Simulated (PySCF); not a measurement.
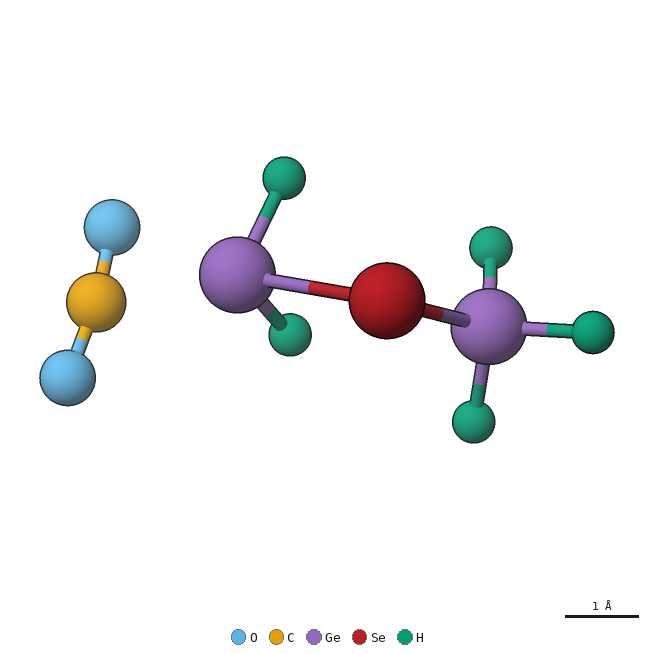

Rendered structure (ball-and-stick style). Every bond is drawn as one stick, whatever its order.

Charge −1, singlet. Computed geometry: GFN2-xTB optimisation. No frequency run is at hand to confirm it as a minimum.

**Give the formula.**

CH5Ge2O2Se(-), 11 atoms: 1 carbon, 5 hydrogen, 2 germanium, 2 oxygen and 1 selenium. Judged by distances it falls into 2 fragments: CO2, Ge2H5Se.

**How many bonds of each kind are drawn?**

5 Ge–H, 2 C–O, 2 Ge–Se. Sticks follow a distance rule.

**Give the symmetry (Schoenflies symbol).**

C1.

The TDDFT B3LYP/def2-SVPD run behind this (11 atoms in its input) needed 73 s (wall time) on one thread of Arm Neoverse V1, with a peak memory of 0.87 GiB. The host was shared, so the time is rough.
